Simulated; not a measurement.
C$_{2}$H$_{4}$BF: several calculations on one system

## 1. Relaxation

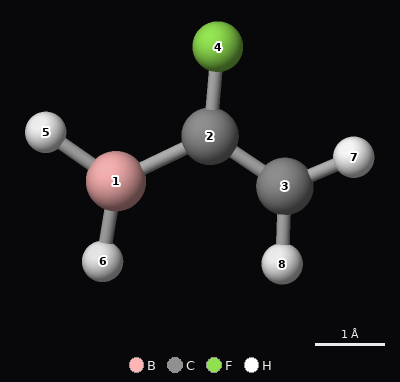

Starting structure of C₂H₄BF. Style: ball-and-stick. Shown face on.

The run was meant to prepare an end point of a later path (torsion) calculation, from a guessed geometry; whether the relaxed structure still is that end point isn't judged here.

Computed with RKS B3LYP/def2-SVP.

Input file:
```yaml
crystal:
  periodic: [false, false, false]
  atoms:
    - { symbol: B, position_ang: [-0.3227, 1.1357, -0.402] }
    - { symbol: C, position_ang: [-0.1563, -0.3717, -0.3325] }
    - { symbol: C, position_ang: [0.4577, -0.9223, 0.6845] }
    - { symbol: F, position_ang: [-0.5549, -1.1456, -1.3346] }
    - { symbol: H, position_ang: [-0.9415, 1.6388, -1.3541] }
    - { symbol: H, position_ang: [0.0313, 1.9084, 0.4384] }
    - { symbol: H, position_ang: [0.6572, -1.9972, 0.7387] }
    - { symbol: H, position_ang: [0.9213, -0.3032, 1.5058] }
basis:
  gaussian: { orbitals: def2-SVP }
hamiltonian:
  xc: b3lyp
relax:
  f_tol: 0.015
  max_steps: 40
```

Launched with:
```bash
dft run input.yaml --threads 1 --pin off --max-ram 2048MiB --backend cpu --events-out ev --progress --plain --runs-dir out
```

What does the optimiser find from here?

Answer. The energy falls by 4.10 kcal/mol in 4 geometry steps. The largest force component goes from 2.7 to 0.015 eV/Å. B1 moves most after the best rigid fit: 0.068 Å. By element the largest moves are B 0.068 Å, C 0.061 Å, H 0.037 Å, F 0.033 Å. Among the contacts that change: B1–H5 1.242 → 1.203 Å, C2–C3 1.309 → 1.347 Å, C3–H8 1.128 → 1.091 Å, C2–F4 1.327 → 1.353 Å. Among the angles between lasting bonds that change: C2–B1–H6 125.3° → 118.3°, H5–B1–H6 115.1° → 120.8°, B1–C2–C3 120.3° → 124.2°. Cost: 14 s on 1 thread of Arm Neoverse V1, on a shared host, peak memory 0.14 GiB.

Final geometry:

```xyz
8

B    -0.3655    1.1757   -0.4370
C    -0.1233   -0.3443   -0.3260
C     0.5136   -0.9363    0.7029
F    -0.5828   -1.1314   -1.3258
H    -0.9476    1.6397   -1.3822
H     0.0415    1.8854    0.4464
H     0.6599   -2.0203    0.7440
H     0.8963   -0.3254    1.5218
```

After the run, drawn alike:

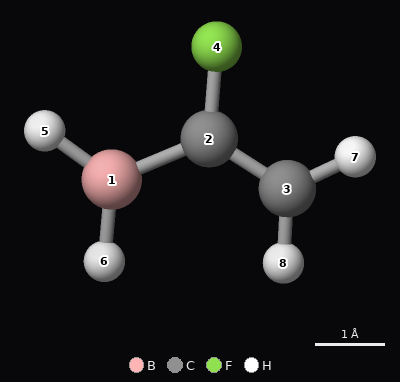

## 2. Relaxation

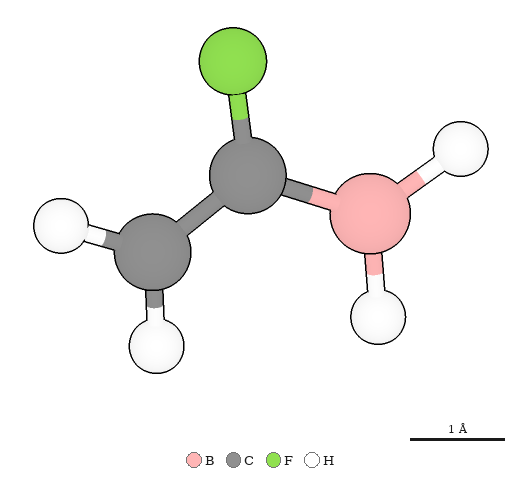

Starting structure of C₂H₄BF. Style: ball-and-stick. Shown at a tilt.

The run was meant to prepare an end point of a later path (torsion) calculation, from a guessed geometry; whether the relaxed structure still is that end point isn't judged here.

All numbers below come from RKS B3LYP/def2-SVP.

Input file:
```yaml
crystal:
  periodic: [false, false, false]
  atoms:
    - { symbol: B, position_ang: [-0.3227, 1.1357, -0.402] }
    - { symbol: C, position_ang: [-0.1563, -0.3717, -0.3325] }
    - { symbol: C, position_ang: [-0.6255, -1.13286, -1.28902] }
    - { symbol: F, position_ang: [0.39112, -0.9459, 0.73176] }
    - { symbol: H, position_ang: [-0.9415, 1.6388, -1.3541] }
    - { symbol: H, position_ang: [0.0313, 1.9084, 0.4384] }
    - { symbol: H, position_ang: [-0.58569, -2.22578, -1.24327] }
    - { symbol: H, position_ang: [-1.20447, -0.70681, -2.15851] }
basis:
  gaussian: { orbitals: def2-SVP }
hamiltonian:
  xc: b3lyp
relax:
  f_tol: 0.015
  max_steps: 40
output:
  orbitals: {}
```

Launched with:
```bash
dft run input.yaml --threads 1 --pin off --max-ram 2048MiB --backend cpu --events-out ev --progress --plain --runs-dir out
```

**What does the optimiser find from here?**

The largest move after the best rigid fit is that of H6, 0.078 Å. By element the largest moves are H 0.078 Å, C 0.071 Å, B 0.063 Å, F 0.056 Å. Some distances before and after: B1–H5 1.242 → 1.204 Å, C2–C3 1.309 → 1.347 Å, C3–H8 1.128 → 1.091 Å, C2–F4 1.327 → 1.353 Å. Among the angles between lasting bonds that change: H5–B1–H6 115.1° → 120.7°, C2–B1–H6 125.3° → 120.9°, B1–C2–C3 120.3° → 124.2°. After 6 geometry steps the energy has fallen by 15.8 kJ/mol. Largest force component: 2.7 eV/Å at the start, 0.0082 eV/Å at the end.

The structure at the end:

```xyz
8

B    -0.3566    1.1891   -0.3967
C    -0.2166   -0.3473   -0.3521
C    -0.6769   -1.1772   -1.3081
F     0.4095   -0.8960    0.7146
H    -0.9138    1.6847   -1.3418
H     0.0800    1.8761    0.4895
H    -0.5522   -2.2621   -1.2338
H    -1.1870   -0.7674   -2.1809
```

The end point in the same view:

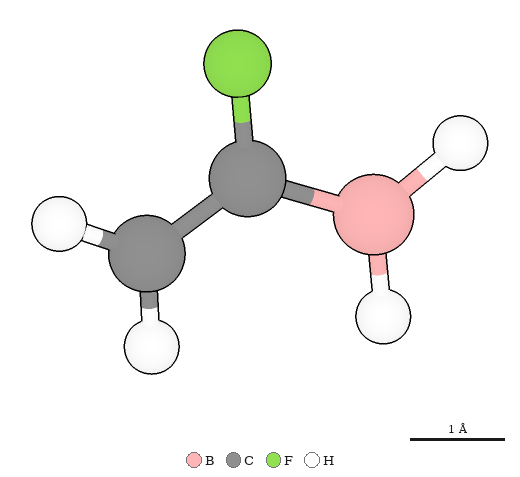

## 3. Path

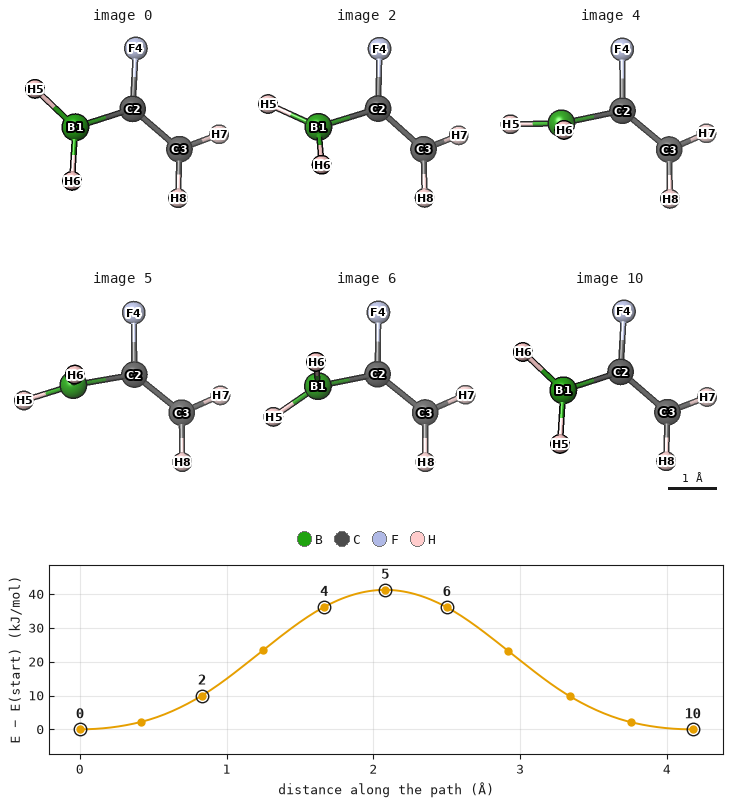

A nudged-elastic-band calculation for C$_{2}$H$_{4}$BF. Images are numbered from 0 (start) to 10 (end). A ball-and-stick model, seen at a tilt.

All numbers below come from RKS B3LYP/def2-SVP. Settings: 9 movable images; climbing image; force threshold 0.05 eV/Å; iteration limit 60; starting path through a guess of the saddle point.

Question: What happens along the path, and what is the barrier?

Answer: The motion is a rotation about the B1–C2 bond by about 180°. No bond forms or breaks between the ends. Among the angles between lasting bonds that change up to the highest image: B1–C2–F4 117.8° → 107.1°, B1–C2–C3 124.2° → 132.9°. The two ends have the same energy, and the highest point, image 5, lies 41.2 kJ/mol above the start. The band is converged. At the top, the vibrational analysis gives one imaginary mode (358i cm⁻¹), as a transition state must have.
